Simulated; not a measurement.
# The potential step between two gates: 2H-WSTe bilayer, 2H (AA')

Two oppositely charged gates put a neutral stack in a displacement field D. The voltage between them is D/ε₀ times an electrical distance, shorter than the real one because the stack screens.

How it was computed: unnamed code, plane waves with PAW datasets (the program's set soft_2), PBE-D3(BJ); isolated slab, charged sheets 6 Å from the outer atoms behind model barriers, atoms held. Voltages count from the uncharged case.

| run | D/ε₀ (V/nm) | step in an electron's potential, upper less lower gate (eV) |
| --- | --- | --- |
| run 1 | 0.000 | 0.000 |
| run 2 | 0.543 | 0.536 |
| run 3 | 1.086 | 1.068 |
| run 4 | 2.171 | 2.120 |
| run 5 | 4.343 | ? |

Q: Estimate the withheld value from the rows shown.

A least-squares line through the 4 rows shown has slope 0.9760 and intercept 0.0038; no row lies more than 0.004 eV off it. The size of the slope, 0.976 nm, is the electrical distance; the sheets are 2.188 nm apart, and screening reaches beyond the outer atoms. At 4.343 it gives 0.9760 × 4.343 + 0.0038 = 4.243 eV, beyond the rows fitted. Rounding and scatter of the rows alone allow about ±0.013 eV there.

The run itself gives 4.200 eV: a miss of −0.043 eV, or 1.0 % of the value. Screening changes with the field.

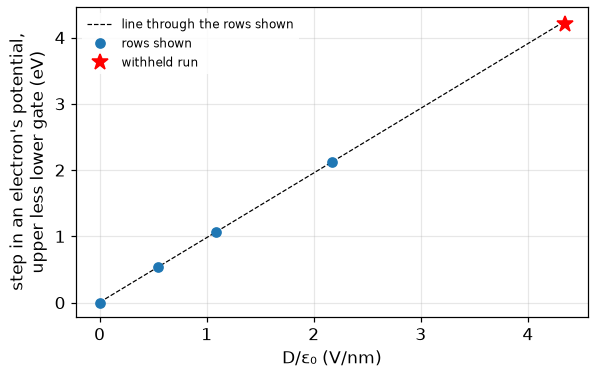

The fit and the withheld run.

**Limits.** The gates are model sheets, not atoms. Spin-orbit coupling is left out, which changes the bands of elements this heavy.

Wall times in the study that this comes from, which may hold more runs than are used here (PBE-D3(BJ), TeWS, 6 atoms, cutoff 420 eV), all on 4 threads of AMD EPYC 9R14 (Zen 4), shared host:

| run | k-mesh | runs | wall time |
| --- | --- | --- | --- |
| cell relaxation | 12×12×1 | 1 | 62 s |
| SCF, bands and DOS | 24×24×1 | 3 | 44 to 52 s each |
| SCF and bands | 24×24×1 | 2 | 47 to 49 s each |
